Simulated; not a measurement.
# Geometry relaxation, with input and output: AlBO3 (part 1 of 3)

- system: AlBO3 (P1, 10 atoms in the cell)
- method: DFT, PBEsol, plane waves, PAW

The structure was built on a prototype by a generator; it need not be a known phase. The run did not end well.

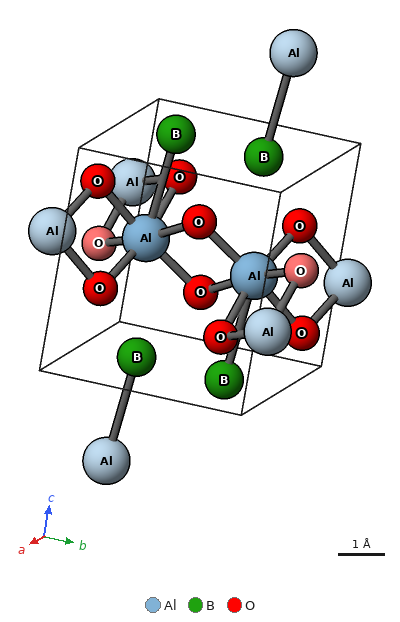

The input geometry (ball-and-stick view of the cell of the calculation, seen slightly off an axis; neighbours outside the cell are drawn fainter).

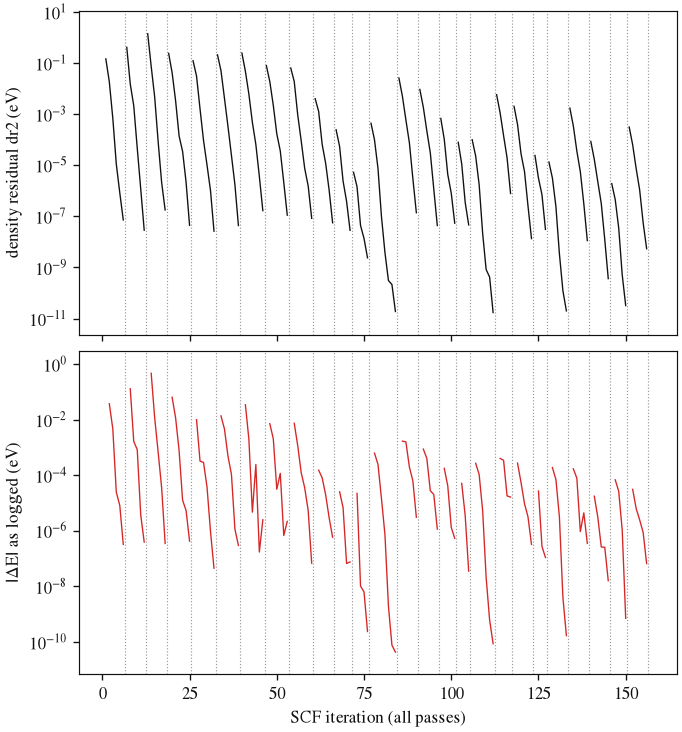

Convergence of the self-consistent field: density residual dr2 and size of the energy change against the SCF iteration. Dotted lines part the SCF passes that the log prints in full.

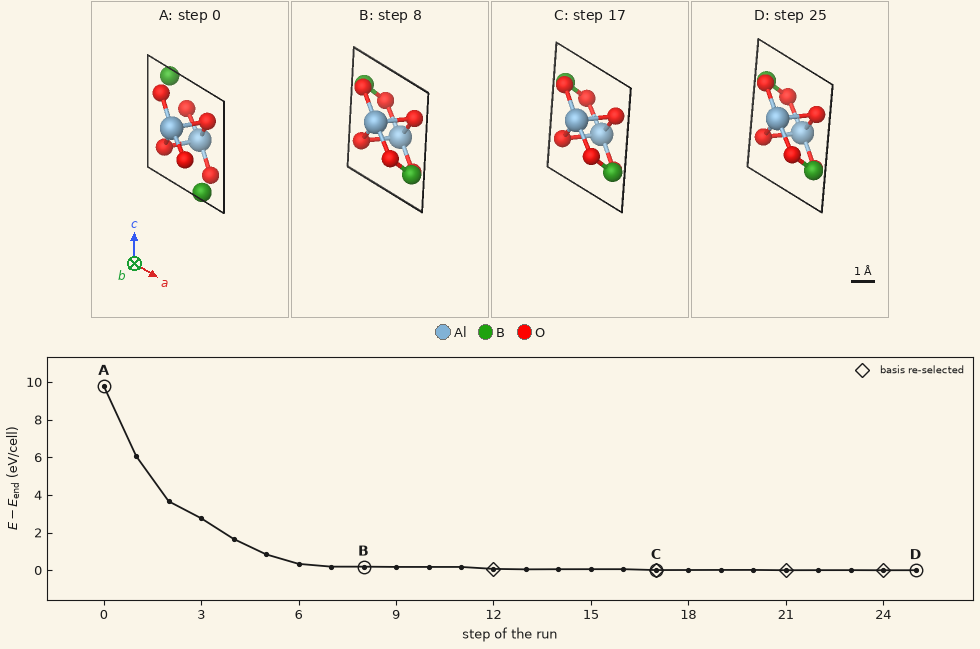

Frames of the relaxation (ball-and-stick view of the cell of the calculation, along the b axis) above the curves, on which the letters mark them (the first geometry is step 0 here and step 1 in the log).

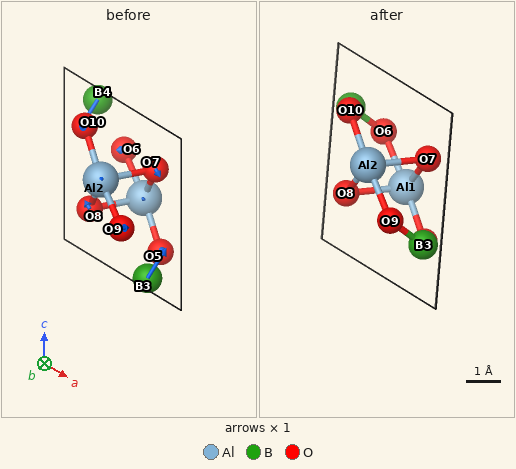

Before (left) and after (right) the relaxation, at one scale (ball-and-stick view of the cell of the calculation, along the b axis). The blue arrows give the displacements (without the part carried along by the change of the cell), at true length. The run was cut off at its time limit before the relaxation converged, so the last structure is only a point on the way. Over 21 geometry steps the energy falls by 9.793 eV per cell of the calculation. The largest force component goes from 4.4 to 0.00035 eV/Å. The pressure goes from −10.29 to 0.00 GPa. The basis was re-selected 4 times at an unchanged geometry, which shifts the energy a little without any move. The largest moves relative to the cell, 1.07 Å, are those of B3 and B4. By element the largest moves are B 1.07 Å, O 0.31 Å, Al 0.11 Å. Cell: a 4.645 → 4.550 Å (−2.1 %), b 4.646 → 4.550 Å (−2.1 %), c 5.071 → 5.808 Å (+14.5 %), α 90.4° → 90.0°, β 116.8° → 113.0°, γ 119.3° → 120.0°. Volume +14.1 %. Among the contacts that change: Al1–B4 2.558 → 4.033 Å, B3–O5 1.913 → 1.400 Å, B3–O9 1.903 → 1.400 Å, Al1–O5 1.765 → 1.914 Å. New bonds form: B3–O5 (1.91 → 1.40 Å), B3–O8 (1.91 → 1.40 Å), B3–O9 (1.90 → 1.40 Å), B4–O10 (1.91 → 1.40 Å). Among the angles that change: O5–Al1–O7 95.9° → 84.0°, O6–Al1–O9 82.1° → 93.0°, Al1–O9–Al2 97.8° → 87.0°. The space group (tolerance 0.01 Å) goes from P1 (No. 1) to P-1 (No. 2). The energy change given includes the shifts at the re-selections in mid-walk, which come without any move. (Atoms are counted from 1 in the order of the input.)

These pictures come from the run below.

## The input
```yaml
crystal:
  lattice:
    - [4.64519407, 0.0, 0.0]
    - [-2.27226094, 4.05203544, 0.0]
    - [-2.28960394, -1.31970002, 4.32832515]
  atoms:
    - { symbol: Al, position: [0.683719, 0.835758, 0.523294] }
    - { symbol: Al, position: [0.313561, 0.162176, 0.476612] }
    - { symbol: B, position: [0.712577, 0.353937, 0.068116] }
    - { symbol: B, position: [0.287914, 0.646354, 0.932458] }
    - { symbol: O, position: [0.824509, 0.777027, 0.267949] }
    - { symbol: O, position: [0.512176, 0.952962, 0.733628] }
    - { symbol: O, position: [0.781406, 0.562898, 0.732036] }
    - { symbol: O, position: [0.218782, 0.436929, 0.267159] }
    - { symbol: O, position: [0.488584, 0.047513, 0.2656] }
    - { symbol: O, position: [0.17677, 0.224445, 0.733149] }
kpoints:
  mp_grid: { grid: [6, 6, 6] }
hamiltonian:
  xc: pbesol
scf:
  occupations: { method: fermi_dirac, width: 0.03 }
relax:
  f_tol: 0.01
  cell: {}
  max_steps: 120
```

Launched with:
```bash
dft run input.yaml --threads 4 --pin off --max-ram 4608MiB --backend cpu --events-out ev --progress --plain --runs-dir out
```

## The program's output
```
Engine: dft, x86_64-unknown-linux-gnu
Pseudopotentials: kind: paw
Pseudopotential: Al, paw, valence charge 3, recommended cutoff 420 eV (normal), Al.paw
Pseudopotential: B, paw, valence charge 3, recommended cutoff 420 eV (normal), B.paw
Pseudopotential: O, paw, valence charge 6, recommended cutoff 420 eV (normal), O.paw
Functional definition: PBEsol
  exchange = pbesol_x
  correlation = pbesol_c
Crystal: 10 atoms, lattice volume = 81.470 Å³
Basis set: ecut = 420 eV, 1595 PW (Γ), exchange–correlation on 64×64×72 points (8 copies of the dense FFT grid, shifted against one another)
Bands: 34, of which v1, the nominal top of the filled ones, is band 24 counted from 1 (23 counted from 0)
Symmetry: 1 space group operations
Space group: P1 (ITA 1), of the structure as read, at distance tolerance 4.3e-5 Å
k-points: 112 of 216 (time reversal used)
Non-local potential: Al, projectors of the file, l = 0: 2, l = 1: 2, l = 2: 1
Non-local potential: B, projectors of the file, l = 0: 2, l = 1: 2, l = 2: 1
Non-local potential: O, projectors of the file, l = 0: 2, l = 1: 2, l = 2: 1
PAW form: soft (Blöchl's): semilocal exchange-correlation on the pseudo side does not see the compensation charge
PAW frozen core: Al, regenerated for the run's functional, and the local potential with it (the file was generated under x = pbe(κ = 0.804, μ = 0.2195149727645171), c = pbe(β = 0.06672455060314922))
PAW frozen core: B, regenerated for the run's functional, and the local potential with it (the file was generated under x = pbe(κ = 0.804, μ = 0.2195149727645171), c = pbe(β = 0.06672455060314922))
PAW frozen core: O, regenerated for the run's functional, and the local potential with it (the file was generated under x = pbe(κ = 0.804, μ = 0.2195149727645171), c = pbe(β = 0.06672455060314922))
PAW one-centre angular grid: Al, 110 points (default); XC on 64 Gauss nodes
PAW one-centre angular grid: B, 110 points (default); XC on 64 Gauss nodes
PAW one-centre angular grid: O, 110 points (default); XC on 64 Gauss nodes
Initial density: superposition of atomic densities (neutral atoms: chi_scale 0, normalization atom), corrected by the library's trained network
Initial wavefunctions: pseudopotential atomic-orbital guess
Functional: x = pbesol(κ = 0.804, μ = 0.12345679012345678), c = pbesol(β = 0.046)
SCF iter   1: F=—  HF=-4720.471131 eV  |F-HF|=—  |Δ(HF+E_count)|=         —  Δρ=1.59e-2  dr2=1.45e-1  ethr=1.77e-3  ⟨swp⟩=6.8  Hψ=18258  notcnv=0  defer=31
preconditioner: auto → Resta (q_TF=auto, 2.498 Å⁻¹)  ε∞=4.9  [insulator: Δε(μ)=3.295 eV  Ē_g=14.409 eV  σ=0.030 eV  W_gap=1.00  n_scr=20 (ndim 8)  ℏωp=28.5 eV  f_vac=0.000  D(μ)=0.00/eV (n_scr^D=0)  ε∞_Penn≈4.9]
SCF iter   2: F=—  HF=-4720.433691 eV  |F-HF|=—  |Δ(HF+E_count)|=   3.74e-2  Δρ=5.22e-3  dr2=1.83e-2  ethr=3.02e-4  ⟨swp⟩=3.0  Hψ=7788  notcnv=0  defer=224
SCF iter   3: F=—  HF=-4720.429027 eV  |F-HF|=—  |Δ(HF+E_count)|=   4.66e-3  Δρ=1.07e-3  dr2=6.87e-4  ethr=3.81e-5  ⟨swp⟩=2.1  Hψ=6471  notcnv=0  defer=224
SCF iter   4: F=—  HF=-4720.429002 eV  |F-HF|=—  |Δ(HF+E_count)|=   2.46e-5  Δρ=1.10e-4  dr2=1.11e-5  ethr=1.43e-6  ⟨swp⟩=2.1  Hψ=6279  notcnv=0  defer=224
SCF iter   5: F=—  HF=-4720.428994 eV  |F-HF|=—  |Δ(HF+E_count)|=   8.07e-6  Δρ=2.89e-5  dr2=8.27e-7  ethr=2.31e-8  ⟨swp⟩=2.1  Hψ=5408  notcnv=0  defer=224
SCF iter   6: F=-4720.428995 eV  HF=-4720.428995 eV  |F-HF|=2.94e-8  |Δ(HF+E_count)|=   3.22e-7  Δρ=7.29e-6  dr2=7.19e-8  ethr=2.08e-10  ⟨swp⟩=4.6  Hψ=12386  notcnv=0
SCF 1 converged in 6 iterations: F = -4720.428995 eV  dr2 = 7.19e-8
  greatest PAW one-centre occupation: 0.863 electrons in one spin orbital (limit 2), on the O atom at site 4 (counted from 0), in its partial waves of l = 0
relax step   1: F+E_penalty+E_count = -4720.42899476 eV  Δ(F+E_penalty+E_count) = +0.000e0 eV  max|allowed force component| = 4.354e0 eV/Å  Δτ_max = 0.0000 Å  P = -10.289 GPa  Ω = 81.470 Å³  (6 SCF iters, dr2 threshold 1.00e-7 eV, accepted)
Crystal: 10 atoms, lattice volume = 75.371 Å³
Basis set: ecut = 420 eV, 1481 PW (Γ), exchange–correlation on 64×64×72 points (8 copies of the dense FFT grid, shifted against one another)
Initial density: handed on by an earlier stage of this run
Initial wavefunctions: those handed on with the density
iter 1 solved again at ethr=8.62e-4 eV; its pass at ethr=3.10e-3 eV (dr2=4.14e-1 eV) is discarded
SCF iter   1: F=—  HF=-4724.289140 eV  |F-HF|=—  |Δ(HF+E_count)|=         —  Δρ=2.97e-2  dr2=4.11e-1  ethr=8.62e-4  ⟨swp⟩=1.7  Hψ=20070  notcnv=0
preconditioner: auto → none  [insulator: Δε(μ)=5.146 eV  Ē_g=15.911 eV  σ=0.030 eV  W_gap=1.00  n_scr=14 (ndim 8)  ℏωp=29.6 eV  f_vac=0.000  D(μ)=0.00/eV (n_scr^D=0)  ε∞_Penn≈4.5]
SCF iter   2: F=—  HF=-4724.158771 eV  |F-HF|=—  |Δ(HF+E_count)|=   1.30e-1  Δρ=9.18e-3  dr2=1.51e-2  ethr=8.56e-4  ⟨swp⟩=2.5  Hψ=7130  notcnv=0
SCF iter   3: F=—  HF=-4724.160424 eV  |F-HF|=—  |Δ(HF+E_count)|=   1.65e-3  Δρ=3.65e-3  dr2=2.13e-3  ethr=3.15e-5  ⟨swp⟩=3.0  Hψ=5772  notcnv=0
SCF iter   4: F=—  HF=-4724.161260 eV  |F-HF|=—  |Δ(HF+E_count)|=   8.36e-4  Δρ=3.23e-4  dr2=4.72e-5  ethr=4.45e-6  ⟨swp⟩=2.0  Hψ=5841  notcnv=0
SCF iter   5: F=—  HF=-4724.161256 eV  |F-HF|=—  |Δ(HF+E_count)|=   3.73e-6  Δρ=7.70e-5  dr2=1.19e-6  ethr=9.83e-8  ⟨swp⟩=2.0  Hψ=5798  notcnv=0
SCF iter   6: F=-4724.161256 eV  HF=-4724.161256 eV  |F-HF|=1.70e-8  |Δ(HF+E_count)|=   3.91e-7  Δρ=7.68e-6  dr2=2.86e-8  ethr=2.08e-9  ⟨swp⟩=4.0  Hψ=11553  notcnv=0
SCF 2 converged in 6 iterations: F = -4724.161256 eV  dr2 = 2.86e-8
  greatest PAW one-centre occupation: 0.860 electrons in one spin orbital (limit 2), on the O atom at site 4 (counted from 0), in its partial waves of l = 0
relax step   2: F+E_penalty+E_count = -4724.16125646 eV  Δ(F+E_penalty+E_count) = -3.732e0 eV  max|allowed force component| = 3.079e0 eV/Å  Δτ_max = 0.1148 Å  P = -7.820 GPa  Ω = 75.371 Å³  energy of the carried Pulay correction = +3.761e-2 eV  (6 SCF iters, dr2 threshold 1.00e-6 eV, accepted)
[... from here on the SCF iterations and repeated set-up lines of each step are left out, up to the last step ...]
SCF 3 converged in 6 iterations: F = -4726.560391 eV  dr2 = 1.77e-7
relax step   3: F+E_penalty+E_count = -4726.56039084 eV  Δ(F+E_penalty+E_count) = -2.399e0 eV  max|allowed force component| = 2.500e0 eV/Å  Δτ_max = 0.2000 Å  P = -4.057 GPa  Ω = 72.722 Å³  energy of the carried Pulay correction = +5.487e-2 eV  (6 SCF iters, dr2 threshold 1.00e-6 eV, accepted)
SCF 4 converged in 7 iterations: F = -4727.461608 eV  dr2 = 4.43e-8
relax step   4: F+E_penalty+E_count = -4727.46160804 eV  Δ(F+E_penalty+E_count) = -9.012e-1 eV  max|allowed force component| = 1.873e0 eV/Å  Δτ_max = 0.1893 Å  P = +8.056 GPa  Ω = 71.727 Å³  energy of the carried Pulay correction = +6.151e-2 eV  (7 SCF iters, dr2 threshold 1.00e-6 eV, accepted)
SCF 5 converged in 7 iterations: F = -4728.560853 eV  dr2 = 2.62e-8
relax step   5: F+E_penalty+E_count = -4728.56085277 eV  Δ(F+E_penalty+E_count) = -1.099e0 eV  max|allowed force component| = 1.339e0 eV/Å  Δτ_max = 0.1956 Å  P = +8.141 GPa  Ω = 73.590 Å³  energy of the carried Pulay correction = +4.915e-2 eV  (7 SCF iters, dr2 threshold 1.00e-6 eV, accepted)
SCF 6 converged in 7 iterations: F = -4729.380345 eV  dr2 = 4.36e-8
relax step   6: F+E_penalty+E_count = -4729.38034546 eV  Δ(F+E_penalty+E_count) = -8.195e-1 eV  max|allowed force component| = 9.389e-1 eV/Å  Δτ_max = 0.1918 Å  P = +7.518 GPa  Ω = 76.724 Å³  energy of the carried Pulay correction = +2.902e-2 eV  (7 SCF iters, dr2 threshold 1.00e-6 eV, accepted)
SCF 7 converged in 7 iterations: F = -4729.884740 eV  dr2 = 1.66e-7
relax step   7: F+E_penalty+E_count = -4729.88474002 eV  Δ(F+E_penalty+E_count) = -5.044e-1 eV  max|allowed force component| = 3.753e-1 eV/Å  Δτ_max = 0.1368 Å  P = +3.031 GPa  Ω = 81.271 Å³  energy of the carried Pulay correction = +1.184e-3 eV  (7 SCF iters, dr2 threshold 1.00e-6 eV, accepted)
SCF 8 converged in 7 iterations: F = -4730.032547 eV  dr2 = 1.11e-7
relax step   8: F+E_penalty+E_count = -4730.03254733 eV  Δ(F+E_penalty+E_count) = -1.478e-1 eV  max|allowed force component| = 1.658e-1 eV/Å  Δτ_max = 0.0778 Å  P = +0.347 GPa  Ω = 84.483 Å³  energy of the carried Pulay correction = -1.756e-2 eV  (7 SCF iters, dr2 threshold 1.00e-6 eV, accepted)
SCF 9 converged in 7 iterations: F = -4730.033747 eV  dr2 = 8.33e-8
relax step   9: F+E_penalty+E_count = -4730.03374690 eV  Δ(F+E_penalty+E_count) = -1.200e-3 eV  max|allowed force component| = 2.326e-1 eV/Å  Δτ_max = 0.0750 Å  P = -0.231 GPa  Ω = 85.393 Å³  energy of the carried Pulay correction = -2.274e-2 eV  (7 SCF iters, dr2 threshold 1.00e-6 eV, accepted)
SCF 10 converged in 6 iterations: F = -4730.047429 eV  dr2 = 5.56e-8
relax step  10: F+E_penalty+E_count = -4730.04742883 eV  Δ(F+E_penalty+E_count) = -1.368e-2 eV  max|allowed force component| = 3.283e-2 eV/Å  Δτ_max = 0.0400 Å  P = +0.284 GPa  Ω = 85.496 Å³  energy of the carried Pulay correction = -2.332e-2 eV  (6 SCF iters, dr2 threshold 1.00e-6 eV, accepted)
SCF 11 converged in 5 iterations: F = -4730.048163 eV  dr2 = 2.83e-8
```

Cost: the PBEsol relaxation behind this (10 atoms in its input) was stopped at its time limit after 5.7 min of wall time on 4 threads of Intel Xeon at 2.5 GHz (Skylake/Cascade Lake), with a peak memory of 0.59 GiB. The host was shared, and the program was a development build.
